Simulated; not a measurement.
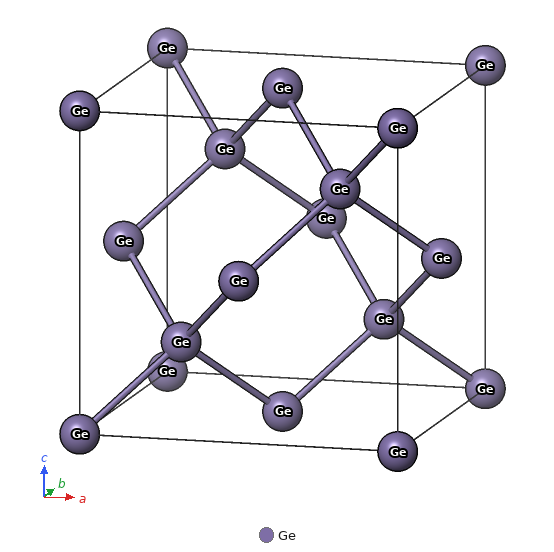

Drawn in the ball-and-stick manner and seen slightly off an axis. One conventional unit cell is framed, with atoms on its boundary repeated.

A stick is drawn for Ge–Ge up to 2.75 Å (cut-off distances).

Question: How many atoms does the cell contain?

Answer: 8 (germanium), counting shared atoms by their share.

Question: State the space group and its number.

Answer: Fd-3m (No. 227), with Ge on 8a.

Question: Identify the structure type.

Answer: Diamond.

Question: What kind of network do the bonds form?

Answer: The bonds build a three-dimensional framework.

Starting structure: the standard structure of this element. The cell was then strained or its atoms displaced on purpose. It was run through an electronic-structure code as a DFT input.

A run of the r2SCAN single point behind this (2 atoms in its input) needed 5.6 s on 2 threads (processor not recorded). The program was a development build.
